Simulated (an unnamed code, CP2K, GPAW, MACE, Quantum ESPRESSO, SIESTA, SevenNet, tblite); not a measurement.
# How far do other methods lie from plane waves? Random packing of Ge3N4 (70 atoms)

One geometry of random packing of Ge3N4 (70 atoms) is solved by several programs and methods. How far do their forces lie from a plane-wave PBE run?

Results are calculated, not measured.

## (1) The structure

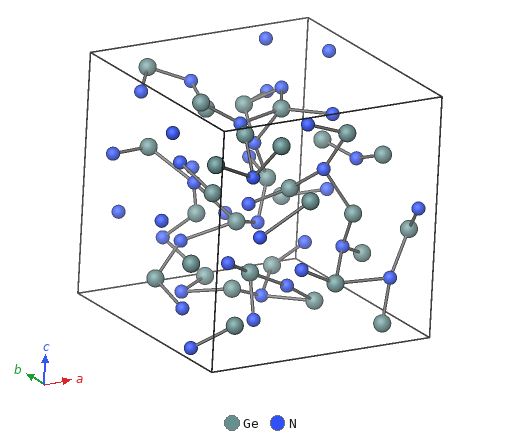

The cell (germanium teal, nitrogen blue). Bonds to atoms that aren't drawn are left out. Some periodic images of atoms are drawn too.

The cell holds 70 atoms (30 Ge and 40 N), with edges of 9.95, 9.95 and 9.95 Å. Recipe: 70 atoms (30 Ge, 40 N) packed at random in a cube at 4.62 g/cm³ and pushed apart as soft spheres, cations and anions kept from their own kind; a start for melting by ab initio MD, not an equilibrated structure. Then every atom was moved at random, 0.02 Å r.m.s. a Cartesian component. The density is 4.62 g/cm³.

## (2) The reference input

Quantum ESPRESSO 7.5: Kohn-Sham DFT, PBE, SSSP efficiency 1.3.0 pseudopotentials, plane waves. Its input, pw.in:

```
&control
  calculation = 'scf'
  pseudo_dir = './pseudo'
  outdir = './tmp'
  disk_io = 'none'
  tprnfor = .true.
  tstress = .true.
/
&system
  ibrav = 0
  nat = 70
  ntyp = 2
  ecutwfc = 60
  ecutrho = 480
  nosym = .true.
  occupations = 'smearing'
  smearing = 'fd'
  degauss = 0.003675
/
&electrons
  conv_thr = 3.5e-07
  electron_maxstep = 100
  mixing_beta = 0.4
  mixing_mode = 'plain'
  diagonalization = 'david'
/
ATOMIC_SPECIES
Ge 72.630 Ge.upf
N 14.007 N.upf
CELL_PARAMETERS angstrom
9.94600 0.00000 0.00000
0.00000 9.94600 0.00000
0.00000 0.00000 9.94600
ATOMIC_POSITIONS crystal
Ge 0.42489 0.01424 0.64456
Ge 0.24427 0.56144 0.90004
Ge 0.43979 0.86039 0.31437
Ge 0.28480 0.29312 0.84952
[... 64 atom lines left out ...]
N 0.03434 0.21511 0.02536
N 0.64156 0.96651 0.25171
K_POINTS gamma
```

```console
$ OMP_NUM_THREADS=1 mpirun -np 4 pw.x -in pw.in > output.txt
```

It took 5.5 min on 4 MPI ranks of Intel Xeon Platinum 8375C at 2.90GHz (Ice Lake), shared host; peak memory 3.5 GiB.

It converged with an r.m.s. force component of 1.1 eV/Å and a pressure of -5.8 GPa.

## (3) What was run beside it

- CP2K 2026.2: Gaussian basis with GTH pseudopotentials and a plane-wave density; labels give functional, basis (MOLOPT sets; SR short-range, UZH the newer set with its own potentials), grid cutoff/relative cutoff and solver (OT: orbital transformation; TRS4, TC2, SIGN: linear-scaling purification with its sparsity filter), or its built-in tight binding.
- GPAW 26.7.0: PAW with atomic orbitals (LCAO), plane waves or a real-space grid of spacing h.
- MACE: machine-learned potential, published weights.
- SIESTA 5.4.2: numerical atomic orbitals, whose automatically made sets are far from complete, with PseudoDojo norm-conserving potentials that we converted to its format (checked against plane waves on the same files for H, C, O, Si, Ge and Ca alone); labels give functional, basis size, energy shift and mesh cutoff.
- SevenNet: machine-learned potential, published weights.
- tblite 0.8.0: extended tight binding, driven from Python.

All use the same cell and atoms, and the electronic-structure runs the same k-mesh.

## (4) Side by side

Differences are against the reference: forces as r.m.s. over components, share as that over the reference's r.m.s. force, slope as the fitted ratio of a run's forces to the reference's.

```csv
run,"Δ force, r.m.s. (meV/Å)",share (%),slope,Δ pressure (GPa),cores,CPU time,memory (GiB)
reference,-,-,-,-,4,22 min,3.5
"CP2K PBE+D3(BJ), DZVP-MOLOPT-SR, 600/50 Ry, diagonalisation",93.9,8.20,1.007,0.27,4,-,-
"CP2K PBE, DZVP-MOLOPT-SR, 210/50 Ry, diagonalisation (coarse)",91.1,7.96,1.014,1.90,2,-,-
"CP2K PBE, DZVP-MOLOPT-SR, 600/50 Ry, diagonalisation",80.9,7.07,1.017,1.87,4,-,-
"CP2K PBE, SZV-MOLOPT-SR, 600/50 Ry, diagonalisation (coarse)",569,49.7,1.155,9.26,2,-,-
"GPAW PBE, LCAO dzp, h 0.18 Å",271,23.7,1.061,-,1,-,-
"GPAW PBE, LCAO sz(dzp), h 0.18 Å (coarse)",833,72.7,1.159,-,1,-,-
"GPAW PBE, LCAO szp(dzp), h 0.18 Å (coarse)",444,38.8,1.087,-,1,-,-
"GPAW PBE, plane waves 550 eV",108,9.47,1.027,-8.20,2,-,-
MACE MP-0b3 medium potential,579,50.6,0.650,-1.87,1,-,-
MACE MPA-0 medium potential,387,33.8,0.914,-0.201,1,-,-
"SIESTA PBE, DZ, shift 0.01 Ry, mesh 500 Ry (coarse)",569,49.7,1.127,3.57,1,-,-
"SIESTA PBE, DZP, shift 0.01 Ry, mesh 150 Ry (coarse)",320,27.9,1.063,3.89,1,-,-
"SIESTA PBE, DZP, shift 0.01 Ry, mesh 500 Ry",322,28.1,1.064,3.67,2,-,-
"SIESTA PBE, DZP, shift 0.02 Ry, mesh 500 Ry",266,23.3,1.071,0.386,2,-,-
"SIESTA PBE, SZ, shift 0.02 Ry, mesh 500 Ry (coarse)",853,74.5,1.226,4.15,1,-,-
SevenNet 0 potential,595,51.9,0.822,-2.56,1,-,-
tblite GFN1-xTB,735,64.2,0.674,-2.78,1,-,-
```

Rows marked coarse were listed beforehand as settings not expected to be converged; some can still land near the reference.

Runs without a result: CP2K GFN1-xTB, diagonalisation (not converged).

CPU time is summed over cores on shared hosts, so it is rough.

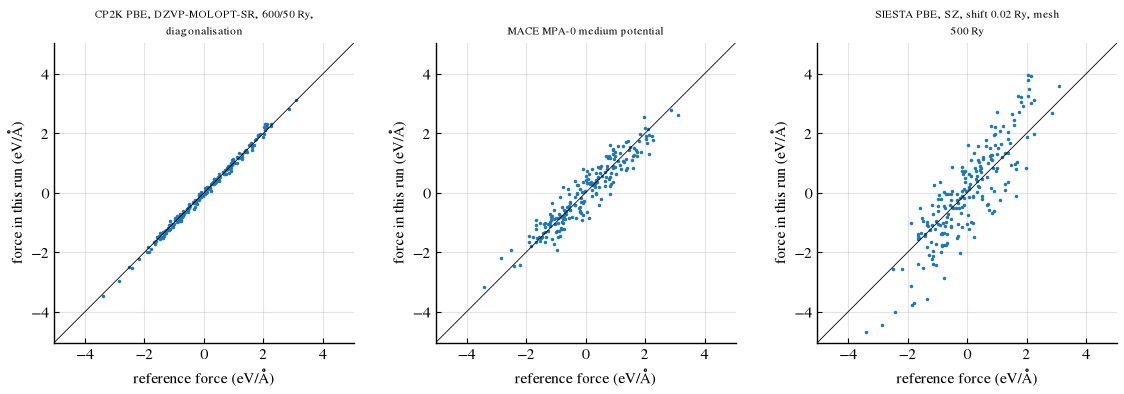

Force components against those of the reference; the line marks equality.

## (5) Findings

Forces lie from 7.1 % (CP2K PBE, DZVP-MOLOPT-SR, 600/50 Ry, diagonalisation) to 74 % (SIESTA PBE, SZ, shift 0.02 Ry, mesh 500 Ry, coarse) of the reference's r.m.s. force of 1.1 eV/Å away from it. Other PBE runs on plane waves or a grid: GPAW PBE, plane waves 550 eV 9.5 % of the r.m.s. force; potentials, cutoffs or grids differ between them, and this table alone doesn't tell which side is nearer the exact PBE result. The PBE runs in local orbitals, coarse settings apart, differ by 7.1 % (CP2K PBE, DZVP-MOLOPT-SR, 600/50 Ry, diagonalisation) to 28 % (SIESTA PBE, DZP, shift 0.01 Ry, mesh 500 Ry); basis, grid and potentials can all enter. Tight binding differs by 64 % (tblite GFN1-xTB); it is another model, with fitted parameters of its own, and the xTB methods hold dispersion.

Machine-learned potentials differ by 34 % (MACE MPA-0 medium potential) to 52 % (SevenNet 0 potential); they were trained on other programs' data. Among those trained on PBE data the slope goes as low as 0.65, with a correlation of 0.87, so directions differ as well as sizes. Rows with another functional or a dispersion term differ by 8.2 % (CP2K PBE+D3(BJ), DZVP-MOLOPT-SR, 600/50 Ry, diagonalisation), which mixes the change of model with differences of basis and potentials. Runs with settings chosen to be coarse differ by 8.0 % (CP2K PBE, DZVP-MOLOPT-SR, 210/50 Ry, diagonalisation) to 74 % (SIESTA PBE, SZ, shift 0.02 Ry, mesh 500 Ry), their programs' other errors included. From CP2K PBE, DZVP-MOLOPT-SR, 210/50 Ry, diagonalisation to the finer CP2K PBE, DZVP-MOLOPT-SR, 600/50 Ry, diagonalisation the share falls from 8.0 to 7.1 %. From SIESTA PBE, DZP, shift 0.01 Ry, mesh 150 Ry to the finer SIESTA PBE, DZP, shift 0.01 Ry, mesh 500 Ry the share goes from 27.9 to 28.1 %, so the grid isn't what parts these runs from the reference. Pressures at PBE, coarse settings apart, lie -8.20 to +3.67 GPa from the reference's.

Caveats: Periodic xTB results under one method name differ between programs and library versions. The potentials hold different valence shells: 620 electrons in the reference, 320 in CP2K with SZV-MOLOPT-SR and 320 in GPAW; this bears on differences. GPAW's setups keep the filled d shell of Ge in the core. The reference's pressure holds the uncorrected Pulay stress of its 60 Ry basis, so small pressure differences may be the reference's own error. Machine-learned potentials mimic data converged in k, so the reference's own k-point error enters their differences. The electronic-structure runs sample only Γ, in a cell whose shortest periodic width is 10 Å, which is coarse for a cell with partly filled levels. The reference's pressure of -5.8 GPa reflects the volume that the recipe set, positions that aren't this level's minimum and the basis. CP2K warns in some runs that its smearing reaches the highest orbitals computed, so too few empty orbitals were added. Spin–orbit coupling is left out. The reference has no spin polarisation, so local moments can't form. Where levels are smeared, the DFT runs use Fermi–Dirac occupations at 580 K (0.05 eV), and energies are free energies. The atoms were displaced at random, and shares hang on the size of the forces that this gives. The reference's cutoffs and mesh weren't converged further here.

[Logs are printed without paths, hosts, clocks, repeated set-up lines and the standing remarks that a program may print on its own settings, such as how far it seeks lower states.]

[Hosts, paths, dates, database ids (printed as entryN), source tags and the programs' standing remarks are cut or masked in the printed files.]

[Cells were taken only where this reference lay near another plane-wave run.]
